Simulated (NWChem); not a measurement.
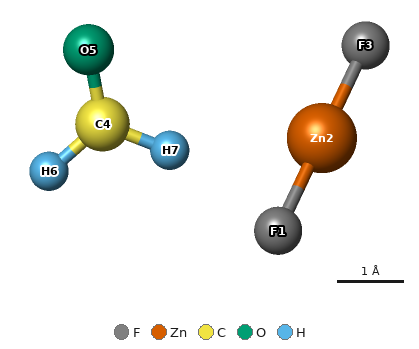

*The structure as given in the input (ball-and-stick view, seen at a tilt; atoms are numbered from 1 in the order of the input). Sticks mark near contacts.*

Bond lengths as drawn: C–H 1.11 Å, C–O 1.20 Å and F–Zn 1.73 Å.

# CH₂F₂OZn: single-point calculation

The run: single-point calculation of CH₂F₂OZn. Method and program: M06-2X/3-21G, RKS (NWChem 7.3.0).

**Log**
```
Northwest Computational Chemistry Package (NWChem) 7.3.0
             --------------------------------------------------------

           Job information
           ---------------

    nwchem branch   = 7.3.0
    use scalapack   = T
    input           = mol.nw
    prefix          = mol.
    data base       = ./mol.db
    status          = startup
    nproc           =        1

           Memory information
           ------------------

    heap     =     28835840 doubles =      220.0 Mbytes
    stack    =    115343357 doubles =      880.0 Mbytes
    global   =    144179200 doubles =     1100.0 Mbytes (distinct from heap & stack)
    total    =    288358397 doubles =     2200.0 Mbytes
    verify   = yes
    hardfail = no

           Directory information
           ---------------------

  0 permanent = .
  0 scratch   = .

                                NWChem Input Module
                                -------------------

 Scaling coordinates for geometry "geometry" by  1.889725989
 (inverse scale =  0.529177249)

                             Geometry "geometry" -> ""
                             -------------------------

 Output coordinates in angstroms (scale by  1.889725989 to convert to a.u.)

  No.       Tag          Charge          X              Y              Z
 ---- ---------------- ---------- -------------- -------------- --------------
    1 F                    9.0000    -1.40127000     0.74470000    -0.69300000
    2 Zn                  30.0000    -0.00007000    -0.00020000    -0.00010000
    3 F                    9.0000     1.40133000    -0.74450000     0.69310000
    4 C                    6.0000     0.67653000     0.34576000    -3.31304000
    5 O                    8.0000     1.79337000     0.77121000    -3.28947000
    6 H                    1.0000     0.08797000     0.29079000    -4.25099000
    7 H                    1.0000     0.16644000    -0.01777000    -2.39815000

      Atomic Mass
      -----------

      F                 18.998400
      Zn                63.929100
      C                 12.000000
      O                 15.994910
      H                  1.007825

 Effective nuclear repulsion energy (a.u.)     319.3292259498

            Nuclear Dipole moment (a.u.)
            ----------------------------
        X                 Y               Z
 ---------------- ---------------- ----------------
    35.2603783237    16.0873507243   -99.8630234007

            XYZ format geometry
            -------------------
     7
 geometry
 F                    -1.40127000     0.74470000    -0.69300000
 Zn                   -0.00007000    -0.00020000    -0.00010000
 F                     1.40133000    -0.74450000     0.69310000
 C                     0.67653000     0.34576000    -3.31304000
 O                     1.79337000     0.77121000    -3.28947000
 H                     0.08797000     0.29079000    -4.25099000
 H                     0.16644000    -0.01777000    -2.39815000

 ==============================================================================
                                internuclear distances
 ------------------------------------------------------------------------------
       center one      |      center two      | atomic units |  angstroms
 ------------------------------------------------------------------------------
    2 Zn               |   1 F                |     3.27220  |     1.73157
    3 F                |   2 Zn               |     3.27225  |     1.73160
    5 O                |   4 C                |     2.25891  |     1.19536
    6 H                |   4 C                |     2.09510  |     1.10868
    7 H                |   4 C                |     2.09527  |     1.10877
 ------------------------------------------------------------------------------
                         number of included internuclear distances:          5
 ==============================================================================

 ==============================================================================
                                 internuclear angles
 ------------------------------------------------------------------------------
        center 1       |       center 2       |       center 3       |  degrees
 ------------------------------------------------------------------------------
    1 F                |   2 Zn               |   3 F                |   179.98
    5 O                |   4 C                |   6 H                |   122.03
    5 O                |   4 C                |   7 H                |   122.02
    6 H                |   4 C                |   7 H                |   115.95
 ------------------------------------------------------------------------------
                            number of included internuclear angles:          4
 ==============================================================================

                      Basis "ao basis" -> "" (spherical)
                      -----
  [basis functions not shown]

 Summary of "ao basis" -> "" (spherical)
 ------------------------------------------------------------------------------
       Tag                 Description            Shells   Functions and Types
 ---------------- ------------------------------  ------  ---------------------
 F                           3-21G                   5        9   3s2p
 Zn                          3-21G                  11       27   5s4p2d
 C                           3-21G                   5        9   3s2p
 O                           3-21G                   5        9   3s2p
 H                           3-21G                   2        2   2s

                                 NWChem DFT Module
                                 -----------------

  Caching 1-el integrals
   Time after variat. SCF:      0.1

     ---------------------------------------------
      Total Density - Mulliken Population Analysis
     ---------------------------------------------

    Atom       Charge   Shell Charges
 -----------   ------   -------------------------------------------------------
    1 F    9     9.75   1.98  0.46  2.67  1.51  3.12
    2 Zn  30    28.56   2.00  2.00  6.00  1.99  5.97  0.40  0.21  0.04  0.05  5.04  4.87
    3 F    9     9.75   1.98  0.46  2.67  1.51  3.12
    4 C    6     5.40   1.99  0.43  1.19  0.87  0.92
    5 O    8     8.83   1.99  0.45  2.26  1.48  2.65
    6 H    1     0.84   0.43  0.41
    7 H    1     0.87   0.43  0.44
   Time prior to 1st pass:      0.1

           Memory utilization after 1st SCF pass:
           Heap Space remaining (MW):        0.00                 585
          Stack Space remaining (MW):      115.34           115342804

   convergence    iter        energy       DeltaE   RMS-Dens  Diis-err    time
 ---------------- ----- ----------------- --------- --------- ---------  ------
 d= 0,ls=0.0,diis     1  -2082.6937491700 -2.40D+03  3.06D-02  1.89D+00     0.7
 d= 0,ls=0.0,diis     2  -2082.5751991380  1.19D-01  1.51D-02  4.37D+00     1.2
 d= 0,ls=0.0,diis     3  -2082.9312129183 -3.56D-01  2.12D-03  3.78D-02     1.6
 d= 0,ls=0.0,diis     4  -2082.9336152318 -2.40D-03  1.68D-03  1.90D-02     2.1
 d= 0,ls=0.0,diis     5  -2082.9346057577 -9.91D-04  6.03D-04  8.96D-04     2.7
  Resetting Diis
 d= 0,ls=0.0,diis     6  -2082.9348077335 -2.02D-04  2.40D-04  1.30D-04     3.2
 d= 0,ls=0.0,diis     7  -2082.9348289919 -2.13D-05  7.90D-05  1.52D-05     3.7
 d= 0,ls=0.0,diis     8  -2082.9348293551 -3.63D-07  2.91D-05  2.20D-05     4.3
 d= 0,ls=0.0,diis     9  -2082.9348310304 -1.68D-06  9.19D-06  2.80D-07     4.8
 d= 0,ls=0.0,diis    10  -2082.9348310658 -3.55D-08  5.08D-06  1.52D-07     5.4
 d= 0,ls=0.0,diis    11  -2082.9348310762 -1.04D-08  1.89D-06  1.91D-08     5.9
 d= 0,ls=0.0,diis    12  -2082.9348310772 -9.20D-10  7.14D-07  2.15D-09     6.5

         Total DFT energy =    -2082.934831077166
      One electron energy =    -3543.167245429806
           Coulomb energy =     1247.595059997029
    Exchange-Corr. energy =     -106.691871594214
 Nuclear repulsion energy =      319.329225949824

 Numeric. integr. density =       63.999999886507

     Total iterative time =      6.3s

     ---------------------------------------------
      Total Density - Mulliken Population Analysis
     ---------------------------------------------

    Atom       Charge   Shell Charges
 -----------   ------   -------------------------------------------------------
    1 F    9     9.44   1.98  0.44  2.44  1.53  3.05
    2 Zn  30    29.14   2.00  2.00  6.00  1.99  5.97  0.81  0.57 -0.08  0.10  5.06  4.72
    3 F    9     9.43   1.98  0.44  2.44  1.53  3.03
    4 C    6     5.92   1.99  0.43  1.59  0.85  1.07
    5 O    8     8.38   1.99  0.44  2.08  1.52  2.36
    6 H    1     0.81   0.48  0.34
    7 H    1     0.88   0.49  0.39

     -------------------------------------------
      Total Density - Lowdin Population Analysis
     -------------------------------------------

    Atom       Charge   Shell Charges
 -----------   ------   -------------------------------------------------------
    1 F    9     9.33   1.98  0.60  2.45  1.23  3.07
    2 Zn  30    29.42   2.00  2.00  6.00  1.97  5.93  0.63  0.71  0.14  0.24  5.04  4.76
    3 F    9     9.32   1.98  0.60  2.44  1.23  3.06
    4 C    6     5.92   1.98  0.45  1.50  0.60  1.40
    5 O    8     8.13   1.98  0.59  2.05  1.04  2.47
    6 H    1     0.93   0.47  0.46
    7 H    1     0.95   0.48  0.47

 Task  times  cpu:        6.5s     wall:        6.5s
 Total times  cpu:        6.5s     wall:        6.5s
```

This output came from the following input.

**Input**
```
start mol
memory stack 880 mb heap 220 mb global 1100 mb
geometry units angstroms noautosym nocenter noautoz
  F    -1.401270    0.744700   -0.693000
  Zn   -0.000070   -0.000200   -0.000100
  F     1.401330   -0.744500    0.693100
  C     0.676530    0.345760   -3.313040
  O     1.793370    0.771210   -3.289470
  H     0.087970    0.290790   -4.250990
  H     0.166440   -0.017770   -2.398150
end
basis spherical bse
  F library 3-21G
  Zn library 3-21G
  C library 3-21G
  O library 3-21G
  H library 3-21G
end
dft
  xc m06-2x
  grid fine
  convergence energy 1e-08
  maxiter 100
  mulliken
  print low
end
task dft energy
```

Launched with:
```bash
nwchem mol.nw > mol.out
```

**Results in brief**

| quantity | value |
| --- | --- |
| outcome | converged |
| total energy | −2082.934831 hartree |
| hardware | 1 thread of Intel Xeon (Granite Rapids), 16 GiB of memory available, shared host |
| wall time | 7.2 s |
| peak memory | 0.11 GiB |
